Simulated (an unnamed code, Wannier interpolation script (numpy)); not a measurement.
# Berry curvature and Hall response of 2H ReSe2 monolayer

How large a transverse current does the Berry curvature of 2H ReSe2 monolayer drive, and how does it follow the filling?

Method: PBE with U = 0.75 eV on Re, plane waves, spinors with spin–orbit coupling; Wannier interpolation on the unnamed code's states.

## Step 1: Set-up

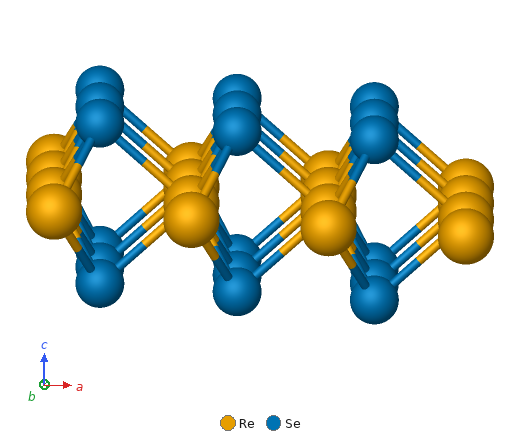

The starting structure, seen nearly edge on (rhenium orange, selenium blue). 3×3×1 cells are drawn. Bonds to atoms that aren't drawn are left out. Some periodic images of atoms are drawn too.

The cell holds 3 atoms: 1 Re and 2 Se. Its edges and angles: a = 3.453 Å, b = 3.453 Å, c = 16.510 Å, α = 90.0°, β = 90.0°, γ = 120.0°. own sheet built from covalent radii, 13 A of vacuum; start for a relaxation. Vacuum lies along c.

 

## Step 2: Coarse relaxation

The built sheet is only a guess, so atoms and in-plane cell are relaxed first, cheaply: no spin–orbit coupling and a coarse mesh. The height of the cell is held.

The input, input.yaml:

```yaml
crystal:
  lattice:
    - [3.45254, 0.0, 0.0]
    - [-1.72627, 2.989987, 0.0]
    - [0.0, 0.0, 16.51]
  atoms:
    - { symbol: Re, position: [0.0, 0.0, 0.5], spin: 2.0 }
    - { symbol: Se, position: [0.33333333, 0.66666667, 0.60629756] }
    - { symbol: Se, position: [0.33333333, 0.66666667, 0.39370244] }
magnetization:
  spin_polarized: true
kpoints:
  mp_grid: { grid: [6, 6, 1] }
scf:
  occupations: { method: fermi_dirac, width: 0.05 }
  max_iter: 100
hamiltonian:
  xc: pbe
  hubbard: { sites: [{ species: Re, l: d, u_eff: 0.75 }] }
relax:
  adjacent_minimum: "off"
  f_tol: 0.05
  max_steps: 40
  cell: { fix: [c, alpha, beta] }
```

Command:

```console
> dft run input.yaml --threads 4 --pin off --max-ram 10240MiB --backend cpu --events-out ev --progress --plain --runs-dir out
```

Numbers of over 12 decimals in the logs are rounded to 6 here.

Output:

```text
Re: projections on atomic orbitals take those of the free atom [Kr 4d10 4f14] 5s2 5p6 5d5 6s2, of charge +0.00 (hamiltonian.pseudopotentials.projection_atoms); the dataset's partial waves leave at most 7.1e-5 of an orbital's norm unspanned inside its sphere
[...]
cell:  # Å, volume = 166.8636 Å³
    - [3.416190, 0.0, 0.0]
    - [-1.708095, 2.958507, 0.0]
    - [0.0, 0.0, 16.51]
  atoms:
    - { symbol: Re, position: [3.7007434429898756e-17, 3.289549685743081e-17, 0.5] }
    - { symbol: Se, position: [0.333333, 0.666667, 0.596082] }
    - { symbol: Se, position: [0.333333, 0.666667, 0.403918] }
[key lines of the parts left out:]
SCF converged after 7 iterations
Magnetization: 0.8848 μB (23.9424 up, 23.0576 down)
Free energy (F): -21805.651144 eV
Fermi energy:    2.584465 eV
P = ⅓ Tr σ = -0.0005 GPa (-0.005 kbar)
```

Wall time 13 s (4 threads of Arm Neoverse V1, shared host); peak memory 0.51 GiB.

Step by step:

```
step  energy less that of the first step (eV)  largest force component (eV/Å)  pressure (GPa)  volume (Å³)
   1                                   0.0000                          2.0182           -4.99       170.43
   2                                  -0.4160                          0.4800            1.10       165.95
   3                                  -0.4292                          0.1633           -0.29       166.40
   4                                  -0.4310                          0.0056            0.04       166.40
   5                                  -0.4310                          0.0008            0.00       166.86
  6*                                  -0.4307                          0.0009            0.00       166.86
```

Relaxation steps marked * repeat the geometry before them on a plane-wave basis chosen anew for their cell, so energy and pressure can jump there.

The run keeps the 12 symmetry operations that it works with, so distortions that break them were not tested.

```
cell as run  before  after  change
      a (Å)   3.453  3.416  -1.1 %
      b (Å)   3.453  3.416  -1.1 %
```

The atoms that moved most (Å, along periodic axes as changes of fractional coordinates times the final cell, across vacuum about the mean position):

```
atom     dx     dy      dz  length
 Se3  0.000  0.000   0.169   0.169
 Se2  0.000  0.000  -0.169   0.169
```

The relaxed structure:

```xyz
3
Lattice="3.4162 0.0000 0.0000 -1.7081 2.9585 0.0000 0.0000 0.0000 16.5100" Properties=species:S:1:pos:R:3
Re    0.0000    0.0000    8.2550
Se    0.0000    1.9723    9.8413
Se    0.0000    1.9723    6.6687
```

## Step 3: Relaxation

A finer mesh and a tighter force limit carry the relaxation on; a new start also renews the basis for the changed cell.

input.yaml, the sections that differ from step 2:

```yaml
crystal:
  lattice:
    - [3.4161895325, 0.0, 0.0]
    - [-1.7080947663, 2.9585069193, 0.0]
    - [0.0, 0.0, 16.51]
  atoms:
    - { symbol: Re, position: [0.0, 0.0, 0.5], spin: 2.0 }
    - { symbol: Se, position: [0.3333333333, 0.6666666667, 0.5960816987] }
    - { symbol: Se, position: [0.3333333333, 0.6666666667, 0.4039183013] }
kpoints:
  mp_grid: { grid: [8, 8, 1] }
relax:
  adjacent_minimum: "off"
  f_tol: 0.01
  max_steps: 60
  cell: { fix: [c, alpha, beta] }
# magnetization, scf, hamiltonian: as in step 2
```

Output:

```text
[...]
Crystal: 3 atoms, lattice volume = 166.864 Å³
Basis set: ecut = 420 eV, 3271 PW (Γ), exchange–correlation on 48×48×240 points (8 copies of the dense FFT grid, shifted against one another)
Bands: 30, of which v1, the nominal top of the filled ones, is band 24 counted from 1 (23 counted from 0)
Symmetry: 12 space group operations
[...]
--- Relaxed structure (3 steps of the walk, 3 accepted, 1 SCFs on fresh bases) ---
[...]
cell:  # Å, volume = 167.9253 Å³
    - [3.427040, 2.89591477733588e-11, 0]
    - [-1.713520, 2.967904, 0]
    - [0, 0, 16.51]
  atoms:
    - { symbol: Re, position: [0, -2.8783559898885975e-17, 0.500000] }
    - { symbol: Se, position: [0.333333, 0.666667, 0.595386] }
    - { symbol: Se, position: [0.333333, 0.666667, 0.404614] }
[key lines of the parts left out:]
SCF converged after 9 iterations
Magnetization: 0.7941 μB (23.8971 up, 23.1029 down)
Free energy (F): -21805.661235 eV
Fermi energy:    2.572021 eV
P = ⅓ Tr σ = 0.0090 GPa (0.090 kbar)
```

The job ended after 13 s (4 threads; peak memory 0.52 GiB; 47 s of CPU time).

Step by step:

```
step  energy less that of the first step (eV)  largest force component (eV/Å)  pressure (GPa)  volume (Å³)
   1                                   0.0000                          0.0854           -0.06       166.86
   2                                  -0.0002                          0.0931            0.14       168.41
   3                                  -0.0010                          0.0043            0.01       167.93
  4*                                  -0.0011                          0.0043            0.01       167.93
```

Relaxation steps marked * repeat the geometry before them on a plane-wave basis chosen anew for their cell, so energy and pressure can jump there.

The run keeps the 12 symmetry operations that it works with, so distortions that break them were not tested.

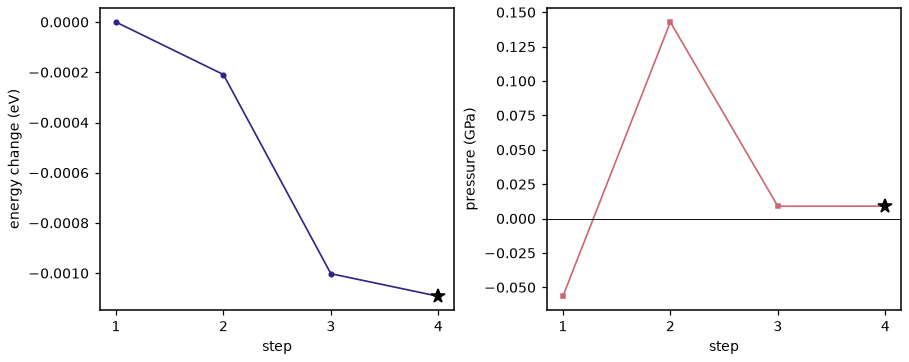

Energy and pressure along the relaxation. Stars mark steps on a basis chosen anew.

```
cell as run  before  after  change
      a (Å)   3.416  3.427  +0.3 %
      b (Å)   3.416  3.427  +0.3 %
```

The atoms that moved most (Å, along periodic axes as changes of fractional coordinates times the final cell, across vacuum about the mean position):

```
atom     dx     dy      dz  length
 Se2  0.000  0.000  -0.011   0.011
 Se3  0.000  0.000   0.011   0.011
```

Final coordinates:

```xyz
3
Lattice="3.4270 0.0000 0.0000 -1.7135 2.9679 0.0000 0.0000 0.0000 16.5100" Properties=species:S:1:pos:R:3
Re    0.0000    0.0000    8.2550
Se    0.0000    1.9786    9.8298
Se    0.0000    1.9786    6.6802
```

The relaxations use PAW potentials, the runs below norm-conserving ones.

## Step 4: Self-consistent run

Anomalous and spin Hall currents need spin–orbit coupling here, so the states are spinors from the start. The run fixes the density and the energy scale for the windows of the Wannier step. With the coupling on, the direction of the moments lowers the symmetry and decides which components may be finite. A path through the zone is solved too, as a test for the model.

Starting order: parallel moments, majority spin along (0.00, 0.00, 1.00).

The input, input.yaml:

```yaml
crystal:
  lattice:
    - [3.4270403192, 0.0, 0.0]
    - [-1.7135201596, 2.9679039762, 0.0]
    - [0.0, 0.0, 16.51]
  atoms:
    - { symbol: Re, position: [0.0, 0.0, 0.5], spin: 2.0, spin_axis: [0.0, 0.0, 1.0] }
    - { symbol: Se, position: [0.3333333333, 0.6666666667, 0.5953856803] }
    - { symbol: Se, position: [0.3333333333, 0.6666666667, 0.4046143197] }
kpoints:
  mp_grid: { grid: [7, 7, 1] }
  band_path:
    path:
      - [0.0, 0.0, 0.0]
      - [0.5, 0.0, 0.0]
      - [0.3333333333, 0.3333333333, 0.0]
      - [0.0, 0.0, 0.0]
    npoints: 15
scf:
  occupations: { method: fermi_dirac, width: 0.05 }
  n_extra_bands: 11
  max_iter: 120
hamiltonian:
  xc: pbe
  pseudopotentials: { kind: nc_fr }
  hubbard: { sites: [{ species: Re, l: d, u_eff: 0.75 }] }
magnetization:
  noncollinear: true
  spin_orbit: true
basis:
  ecutwfc: 940.0
output:
  write_bands: true
  eigenvalues: true
checkpoint:
  write: ck
```

Output:

```text
Warning: basis.ecutwfc = 940 eV is below the records' recommended 1170.089609 eV, and the density's cutoff is lower with it unless basis.ecutrho_ratio is high enough to keep the records' density cutoff: compare with a run at a higher cutoff
[...]
Crystal: 3 atoms, lattice volume = 167.925 Å³
Basis set: ecut = 940 eV, 11033 PW (Γ)
Bands: 58, of which v1, the nominal top of the filled ones, is band 47 counted from 1 (46 counted from 0)
Symmetry: 6 space group operations + 6 with time reversal
[...]
k-points: 12 of 49 (time reversal used)
Projection manifold: j_resolved (fully-relativistic pseudo-atomic orbitals)
[...]
Starting moments: Σ|m| = 2 μB on 1 of 3 sites
[...]
SCF iter  21: F=-8962.246068 eV  HF=-8962.246068 eV  |F-HF|=4.97e-10  |Δ(HF+E_count)|=  3.80e-10  Δρ=3.10e-7  dr2=6.30e-10  dr2_m=3.08e-11  ethr=1.87e-12  |M|=2.18e-1 ∫|m|=2.36e-1 μB  |m|>n=0.0e0 m-floor=0.0e0 τ_xc=5.0e-4 mc-row=0.0e0  ⟨swp⟩=4.4  Hψ=2021  notcnv=0
SCF 1 converged in 21 iterations: F = -8962.246068 eV  dr2 = 6.30e-10
NSCF: frozen V_eff on 46 k-points
SCF converged after 21 iterations
Magnetization: |M| = 0.2183 μB,  M = (+0.0000, -0.0000, +0.2183) μB
Absolute magnetization: 0.2359 μB (∫|m|)
  site 0: m = (-0.0000, +0.0000, +0.1760) μB, |m| = 0.1760 μB  (R = 1.04 Å)
  site 1: m = (-0.0000, +0.0000, -0.0017) μB, |m| = 0.0017 μB  (R = 1.04 Å)
  site 2: m = (+0.0000, +0.0000, -0.0017) μB, |m| = 0.0017 μB  (R = 1.04 Å)
Free energy (F): -8962.246068 eV
[...]
Internal energy: -8962.227045 eV  (E = F + TS)
E sigma→0 (E₀):  -8962.236557 eV
Entropy (-TS):   -0.019023 eV (-6.341 meV/atom)
Fermi energy:    2.723168 eV
[...]
--- Hubbard shell moments (per corrected site; Tr N, ν in electrons; μ in μ_B) ---
  shell 0: Tr N=5.9858  μ_S=(-0.0000, +0.0000, +0.2079)  μ_L=(-0.0000, -0.0000, -0.1176)  μ=(-0.0000, -0.0000, +0.0904)  ν=0.1447 along (-0.000, -0.000, +1.000)
--- Band table (eV; the first three rows and the last of 12) ---
  k-point 0: bands = [... 43 lower, -0.1776, 1.0560, 1.1814, 3.6475, 3.6864, 3.9350, 3.9408, 4.1666, ... 7 higher]
  k-point 1: bands = [... 43 lower, 0.2572, 0.7865, 0.9176, 3.2902, 3.3029, 3.5755, 3.6173, 3.7862, ... 7 higher]
  k-point 2: bands = [... 43 lower, -0.0164, 0.1283, 0.2671, 2.8631, 2.9988, 3.2245, 3.3591, 3.9068, ... 7 higher]
  k-point 11: bands = [... 43 lower, -0.5320, 0.3480, 1.0372, 1.9140, 2.3151, 3.4882, 3.9906, 4.2083, ... 7 higher]
Occupation matrices written to <dir>
```

The job ended after 2 min (4 threads; peak memory 3.4 GiB; 7.9 min of CPU time).

Reading the cycles: dr2 is the Hartree energy of the density residual (eV), the measure of convergence; HF is the Harris–Foulkes estimate of the energy, which meets the free energy F at convergence.

This step gave:

- Fermi energy: 2.723 eV
- magnetization: 0.2183 μB

Spin moment about the atom, smooth weight 0.5 Å wide by atom:

```
atom  x (μB)  y (μB)  z (μB)   size
 Re1   0.000   0.000   0.162  0.162
 Se2   0.000   0.000   0.004  0.004
 Se3   0.000   0.000   0.004  0.004
```

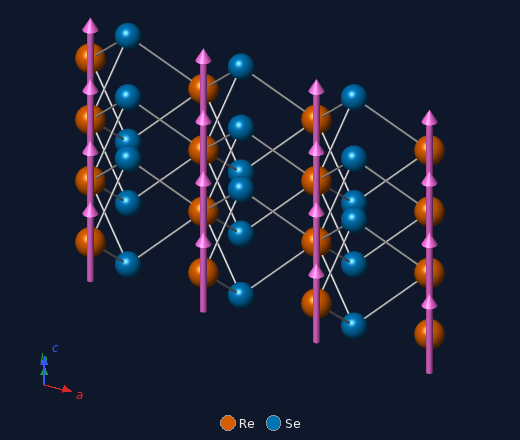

Spin moment about the atom, smooth weight 0.5 Å wide as arrows, the longest 0.162 μB. Bonds to atoms that aren't drawn are left out. 3×3×1 cells are drawn. Some periodic images of atoms are drawn too.

The largest moment ends at 0.16 μB, far under the largest typed one.

The cutoff lies under the one recommended for these potentials, to save time; total energies need not be converged at it.

## Step 5: Topological invariants

The run restarts from the converged density, follows the filled states over planes of the zone, and reads parities where the symmetry of the state allows it.

input.yaml, the sections that differ from step 4:

```yaml
kpoints:
  mp_grid: { grid: [7, 7, 1] }
checkpoint:
  read: ck
output:
  topological_invariants: true
# crystal, scf, hamiltonian, magnetization, basis: as in step 4
```

Output:

```text
[...]
Crystal: 3 atoms, lattice volume = 167.925 Å³
Basis set: ecut = 940 eV, 11033 PW (Γ)
Bands: 58, of which v1, the nominal top of the filled ones, is band 47 counted from 1 (46 counted from 0)
Symmetry: 6 space group operations + 6 with time reversal
[...]
k-points: 12 of 49 (time reversal used)
[...]
smallest direct gap kept (no minimum is searched for): 2.72e-5 eV, known to 1.0e-3 eV, at k = (0.7545, 0.8304, 0.0000) in reciprocal vectors
  plane       C
  k3 = 0      –   in a cell that reaches it, or an image of one, bands 47 and 48 are not found separated: smallest gap kept 2.72e-5 eV, known to 1.0e-3 eV, at k = (0.7545, 0.8304, 0.0000) in reciprocal vectors
[key lines of the parts left out:]
Converged-ψ floor refinement (derivative, response, wavefunction or occupation consumer): ⟨swp⟩=9.6  Hψ=2486  notcnv=0
SCF converged after 3 iterations
Magnetization: |M| = 0.2183 μB,  M = (+0.0000, +0.0000, +0.2183) μB
Free energy (F): -8962.246068 eV
Fermi energy:    2.723178 eV
```

Wall time 2.7 min (4 threads); peak memory 3.4 GiB.

Planes of the zone:

```
normal   place                         result
    b3  centre  bands touch or are unresolved
```

The lowest 47 bands and the next ones touch, or come too close for this mesh to tell, so no index of the whole zone is read.

## Step 6: Overlaps and projections

The dense sums are done on a tight-binding model made from this coarse mesh. The frozen window covers the Fermi energy, where the model has to be best; the outer window reaches high to give the trial orbitals states to project on.

Trial orbitals: Re 6s, Re 5d, Se 4s and Se 4p (28 spinor functions). The windows are counted from the Fermi energy of the run before: outer to 10.0 eV above it, frozen to 2.4 eV.

input.yaml: that of step 5 with these lines changed.

```diff
@@ -26,3 +26,12 @@
   read: ck
+  post_process_only: true
 output:
-  topological_invariants: true
+  wannier:
+    kmesh: [5, 5, 1]
+    projections:
+      - { species: Re, l: s, shell: 6 }
+      - { species: Re, l: d, shell: 5 }
+      - { species: Se, l: s, shell: 4 }
+      - { species: Se, l: p, shell: 4 }
+    seedname: w
+    disentanglement: { window: [-13.37, 12.74], frozen_window: [-13.37, 5.09] }
```

Output:

```text
[...]
davidson cushion auto → off  (block headroom 11 ≥ Hubbard manifold empty extent 5; pin scf.eigensolver.cushion to override)
Crystal: 3 atoms, lattice volume = 167.925 Å³
Basis set: ecut = 940 eV, 11033 PW (Γ)
Bands: 58, of which v1, the nominal top of the filled ones, is band 47 counted from 1 (46 counted from 0)
Symmetry: 6 space group operations + 6 with time reversal
[...]
k-points: 12 of 49 (time reversal used)
Projection manifold: j_resolved (fully-relativistic pseudo-atomic orbitals)
[...]
SCF 1: post-processed at a frozen density
[...]
WARN: eigensolver did not converge (k=0): 2 band(s) unlocked after 20 sweeps at ethr=3.92e-12 eV (storage-precision floor; scheduled 1.00e-12 eV) (lowest unlocked band 56, counted from 0; max residual 1.33e-3 eV among the unlocked bands, 1.33e-3 eV over every band; other slots of this pass that fall short are told together in one closing line; warning suppressed until the next SCF loop or pass starts)
WARN: eigensolver did not converge in 9 slots of this pass, the one above among them; of largest residual over every band (k=7): 4 band(s) unlocked (lowest unlocked band 54, counted from 0; max residual 2.72e-3 eV among the unlocked bands, 2.72e-3 eV over every band); of lowest unlocked band (k=1): band 54
the Wannier pass solved 9 of the 25 points of its mesh, and has the states at the others by symmetry: states obtained by the crystal's operations at points that were solved too leave a residual of 6.87e-13 eV (read by the count's bands and the next), within 1.11e-5 eV
[...]
post-processed at a frozen density (a non-self-consistent diagonalisation pass)
Frozen density: held to its close (this run's Kohn–Sham map moves it by 1.004 times the closing residual that it is held to, a close tighter than 2.5e-8 e/Å³ being held as that figure; up to 4 times is held)
Magnetization: |M| = 0.2183 μB,  M = (+0.0000, -0.0000, +0.2183) μB
Absolute magnetization: 0.2359 μB (∫|m|)
  site 0: m = (+0.0000, +0.0000, +0.1760) μB, |m| = 0.1760 μB  (R = 1.04 Å)
  site 1: m = (-0.0000, -0.0000, -0.0017) μB, |m| = 0.0017 μB  (R = 1.04 Å)
  site 2: m = (+0.0000, +0.0000, -0.0017) μB, |m| = 0.0017 μB  (R = 1.04 Å)
Free energy (F): -8962.246068 eV
[...]
Internal energy: -8962.227045 eV  (E = F + TS)
E sigma→0 (E₀):  -8962.236557 eV
Entropy (-TS):   -0.019023 eV (-6.341 meV/atom)
Fermi energy:    2.723168 eV
[...]
--- Hubbard shell moments (per corrected site; Tr N, ν in electrons; μ in μ_B) ---
[...]
--- Band table (eV; the first three rows and the last of 12) ---
  k-point 0: bands = [... 43 lower, -0.1776, 1.0560, 1.1814, 3.6475, 3.6864, 3.9350, 3.9408, 4.1666, ... 7 higher]
  k-point 1: bands = [... 43 lower, 0.2572, 0.7865, 0.9176, 3.2902, 3.3029, 3.5755, 3.6173, 3.7862, ... 7 higher]
  k-point 2: bands = [... 43 lower, -0.0164, 0.1283, 0.2671, 2.8631, 2.9988, 3.2245, 3.3591, 3.9068, ... 7 higher]
  k-point 11: bands = [... 43 lower, -0.5320, 0.3480, 1.0372, 1.9140, 2.3151, 3.4882, 3.9906, 4.2083, ... 7 higher]
```

Wall time 88 s (4 threads); peak memory 2.2 GiB; 5.7 min of CPU time.

The run warns that some states missed the solver's threshold; the test on the path below shows whether that reached the model.

The run wrote the overlaps, projections and energies for the next step.

[end of part 1 of 2]

[Logs and program files are shortened in this print: banners, set-up blocks, solver, clock and traceback lines can be left out without a mark of their own.]

[Logs are printed without paths, hosts, clocks, repeated set-up lines and the standing remarks that a program may print on its own settings, such as how far it seeks lower states.]

[Hosts, paths, dates, database ids (printed as entryN), source tags and the programs' standing remarks are cut or masked in the printed files.]

[Where a cell is said to come from a database of computed structures, the database is the Materials Project.]

[Lattice constants of own cells that a recipe calls measured were typed without a cited source.]
